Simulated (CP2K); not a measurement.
# AlSiH4OF (SMILES [OH][Al]([F])[SiH3]) at MNDOD

What is the vertical singlet–triplet gap of AlSiH4OF at MNDOD? 

Program for the calculation: CP2K 2026.2.

3 further runs of the same task are left out: 2 that didn't finish, 1 set aside as unsound or not needed.

## (1) Starting point

The species is AlSiH4OF (8 atoms), meant as a singlet with charge 0. SMILES: `[OH][Al]([F])[SiH3]`. The shape comes from GFN2-xTB, which is rough for such elements, and wasn't checked as a minimum. This is one conformer, not always the lowest.

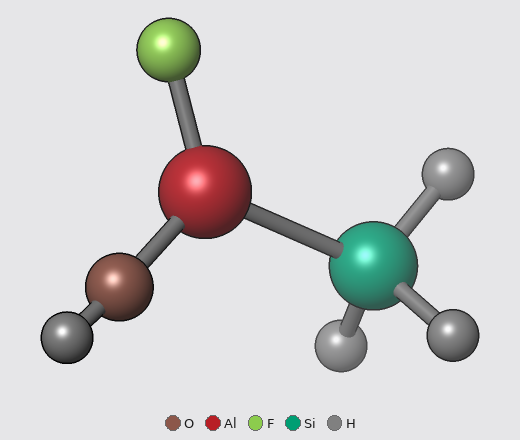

Viewed from a chosen angle; oxygen brown, aluminium red, fluorine green, silicon teal, hydrogen grey.

## (2) The energy at MNDOD

job.inp reads:

```
&GLOBAL
   PROJECT job
   RUN_TYPE ENERGY
   PRINT_LEVEL MEDIUM
&END GLOBAL

&FORCE_EVAL
   METHOD QS
   &DFT
      &QS
         METHOD MNDOD
         EPS_DEFAULT 1.0E-10
         &SE
            &COULOMB
               CUTOFF [angstrom] 50
               RC_RANGE [angstrom] 0
            &END COULOMB
            &EXCHANGE
               CUTOFF [angstrom] 50
               RC_RANGE [angstrom] 0
            &END EXCHANGE
         &END SE
      &END QS
      &POISSON
         PERIODIC NONE
         POISSON_SOLVER ANALYTIC
      &END POISSON
      &SCF
         SCF_GUESS ATOMIC
         EPS_SCF 1.0E-07
         MAX_SCF 30
         &OT
            MINIMIZER CG
            PRECONDITIONER FULL_ALL
         &END OT
         &OUTER_SCF
            EPS_SCF 1.0E-07
            MAX_SCF 8
         &END OUTER_SCF
      &END SCF
      &PRINT
         &MOMENTS
            PERIODIC F
            REFERENCE COM
            MAX_MOMENT 1
         &END MOMENTS
         &MO_CUBES
            NLUMO 5
            NHOMO -1
            WRITE_CUBE F
         &END MO_CUBES
         &HIRSHFELD OFF
         &END HIRSHFELD
      &END PRINT
   &END DFT
   &SUBSYS
      &CELL
         ABC 20.3 19.8 19.4
         PERIODIC NONE
      &END CELL
      &COORD
         O      1.651210     1.363470    -0.293840
         Al     0.936890     0.128410     0.531570
         F      1.769160    -0.532340     1.812880
         Si    -1.222260    -0.626730    -0.188560
         H      2.108160     2.068180    -0.732500
         H     -2.222960     0.455550    -0.216030
         H     -1.208480    -1.167710    -1.560200
         H     -1.811720    -1.688840     0.646670
      &END COORD
      &TOPOLOGY
         &CENTER_COORDINATES
         &END CENTER_COORDINATES
      &END TOPOLOGY
   &END SUBSYS
&END FORCE_EVAL
```

Started as:

```console
OMP_NUM_THREADS=1 cp2k.psmp job.inp > job.out
```

The program printed:

```text
CP2K| version string:                                       CP2K version 2026.2
[...]
 GLOBAL| Method name                                                        CP2K
[...]
 GLOBAL| Run type                                                         ENERGY
[...]
                             - Atoms:                                          8
[...]
                             - Spherical basis functions:                     30
[...]
 Number of electrons:                                                         24
[...]
     1 OT CG       0.15E+00    0.0     0.32397775       -31.9166134728 -3.19E+01
[...]
     5 OT CG       0.46E+00    0.0     0.00000008       -36.6242553435 -5.07E-12
  *** SCF run converged in     5 steps ***
  Core-core repulsion energy [eV]:                           1177.10224942641867
  Core Hamiltonian energy [eV]:                             -1655.15926413019906
  Two-electron integral energy [eV]:                        -1037.07931181697586
  Electronic energy [eV]:                                   -2173.69892003868699
  Total energy [eV]:                                         -996.59667061226844
  Atomic reference energy [eV]:                               990.03551684322917
  Heat of formation [kcal/mol]:                              -151.30381231114578
[...]
 SE_DIPOLE| Moment [Debye]         -1.09323262      -1.73267609       1.04608343
 SE_DIPOLE| Derivative [a.u.]       0.00000000       0.00000000       0.00000000
 *** WARNING in qs_scf_post_se.F:140 :: Printing of MO cube files not ***
 *** implemented for Semi-Empirical method.                           ***
 ENERGY| Total FORCE_EVAL ( QS ) energy [hartree]            -36.624255343491065
[...]
```

It took 0.93 s on 1 thread of Arm Neoverse N1, shared host; peak memory 0.14 GiB.

## (3) The triplet

mol.inp reads:

```
&GLOBAL
   PROJECT_NAME mol
   RUN_TYPE ENERGY
   PRINT_LEVEL MEDIUM
&END GLOBAL
&FORCE_EVAL
   METHOD QUICKSTEP
   &DFT
      MULTIPLICITY 3
      LSD T
      &QS
         METHOD MNDOD
         EPS_DEFAULT 1.0E-10
         &SE
            &COULOMB
               CUTOFF [angstrom] 50
               RC_RANGE [angstrom] 0
            &END COULOMB
            &EXCHANGE
               CUTOFF [angstrom] 50
               RC_RANGE [angstrom] 0
            &END EXCHANGE
         &END SE
      &END QS
      &POISSON
         PERIODIC NONE
         POISSON_SOLVER ANALYTIC
      &END POISSON
      # SCF settings
      &SCF
         SCF_GUESS ATOMIC
         EPS_SCF 1.0E-07
         MAX_SCF 40
         &OT
            MINIMIZER CG
            PRECONDITIONER FULL_SINGLE_INVERSE
         &END OT
         &OUTER_SCF
            EPS_SCF 1.0E-07
            MAX_SCF 10
         &END OUTER_SCF
      &END SCF
      &PRINT
         &MOMENTS
            PERIODIC F
            REFERENCE COM
            MAX_MOMENT 1
         &END MOMENTS
         &MO_CUBES
            NLUMO 5
            NHOMO -1
            WRITE_CUBE F
         &END MO_CUBES
         &HIRSHFELD OFF
         &END HIRSHFELD
      &END PRINT
   &END DFT
   &SUBSYS
      &CELL
         ABC 20.3 19.8 19.4
         PERIODIC NONE
      &END CELL
      &COORD
         O      1.651210     1.363470    -0.293840
         Al     0.936890     0.128410     0.531570
         F      1.769160    -0.532340     1.812880
         Si    -1.222260    -0.626730    -0.188560
         H      2.108160     2.068180    -0.732500
         H     -2.222960     0.455550    -0.216030
         H     -1.208480    -1.167710    -1.560200
         H     -1.811720    -1.688840     0.646670
      &END COORD
      &TOPOLOGY
         &CENTER_COORDINATES
         &END CENTER_COORDINATES
      &END TOPOLOGY
   &END SUBSYS
&END FORCE_EVAL
```

Started as:

```console
OMP_NUM_THREADS=1 cp2k.psmp mol.inp > mol.out
```

The program printed:

```text
CP2K| version string:                                       CP2K version 2026.2
[...]
 GLOBAL| Method name                                                        CP2K
[...]
 GLOBAL| Run type                                                         ENERGY
[...]
                             - Atoms:                                          8
[...]
                             - Spherical basis functions:                     30
[...]
 Number of electrons:                                                         13
[...]
     1 OT CG       0.80E-01    0.0     0.18085558       -32.0025221258 -3.20E+01
[...]
     4 OT CG       0.39E+00    0.0     0.00000009       -36.4715572101 -2.04E-12
  *** SCF run converged in     4 steps ***
  Core-core repulsion energy [eV]:                           1177.10224942641867
  Core Hamiltonian energy [eV]:                             -1648.63673084902121
  Two-electron integral energy [eV]:                        -1041.81412333365984
  Electronic energy [eV]:                                   -2169.54379251585124
  Total energy [eV]:                                         -992.44154308943257
  Atomic reference energy [eV]:                               990.03551684322917
  Heat of formation [kcal/mol]:                               -55.48428773138566
[...]
 SE_DIPOLE| Moment [Debye]         -0.49764496      -1.51321143       1.32934290
 SE_DIPOLE| Derivative [a.u.]       0.00000000       0.00000000       0.00000000
 *** WARNING in qs_scf_post_se.F:140 :: Printing of MO cube files not ***
 *** implemented for Semi-Empirical method.                           ***
 ENERGY| Total FORCE_EVAL ( QS ) energy [hartree]            -36.471557210065015
[...]
```

Run time: 2.6 s. Hardware: 1 thread of Arm Neoverse N1, shared host; peak memory 0.14 GiB.

## (4) Outcome

At MNDOD:

| quantity | value |
| --- | --- |
| singlet: total energy | -36.62426 Eh |
| singlet: dipole moment | 2.30 D |
| singlet: heat of formation | -151.3 kcal/mol |
| triplet: total energy | -36.47156 Eh |
| triplet: dipole moment | 2.07 D |
| triplet: heat of formation | -55.5 kcal/mol |
| vertical energy of the triplet above the singlet | 4.155 eV |

**Reading.** At this shape the triplet lies 4.16 eV (401 kJ/mol) above the singlet.
